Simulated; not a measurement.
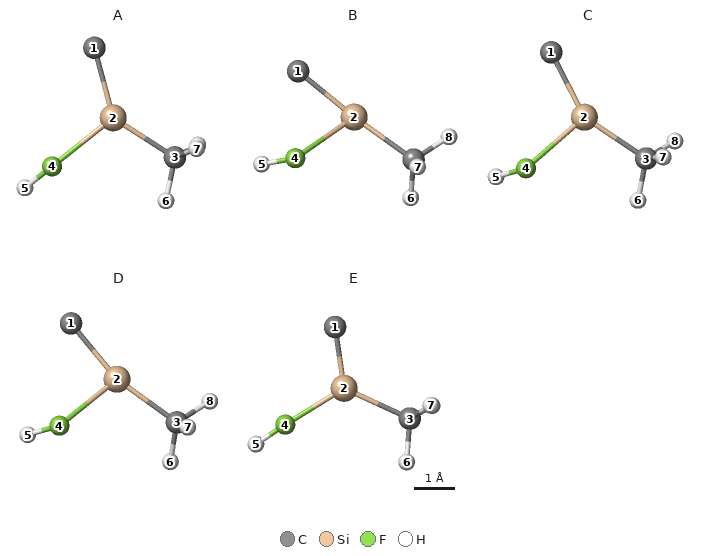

5 geometries from one relaxation of C₂H₄FSi (charge +1), in shuffled order. Style: ball-and-stick. Shown face on.

It is one of the separated reactants of a reaction.

The calculation used RKS PBE-D4/def2-SVP. (force threshold 0.03 eV/Å; at most 250 steps)

Question: Order the frames from highest to lowest energy.

Answer: E, A, C, D, B. They are steps 0, 3, 5, 8, 14, at +1.878 eV, +0.211 eV, +0.077 eV, +0.027 eV relative to the last. C1 moves most after the best rigid fit: 1.06 Å. By element the largest moves are C 1.06 Å, H 0.72 Å, F 0.55 Å, Si 0.45 Å. Some distances before and after: Si2–F4 1.737 → 2.036 Å, C1–Si2 1.553 → 1.814 Å, F4–H5 0.910 → 0.959 Å, Si2–C3 1.811 → 1.854 Å. Bond angles that change, for instance: C1–Si2–C3 122.9° → 172.3°, Si2–F4–H5 160.3° → 120.3°, C1–Si2–F4 112.9° → 77.5°. Over 14 geometry steps the energy falls by 1.878 eV. Largest force component: 7.7 eV/Å at the start, 0.023 eV/Å at the end.

Timing: the run behind this (8 atoms in its input) took 16 s of wall time on 2 threads of Arm Neoverse V2. The command was `dft run in.yaml --threads 2 --pin off --events-out ev --progress --plain --max-ram 4352MiB`. The host was shared with other jobs. The program was a development build.
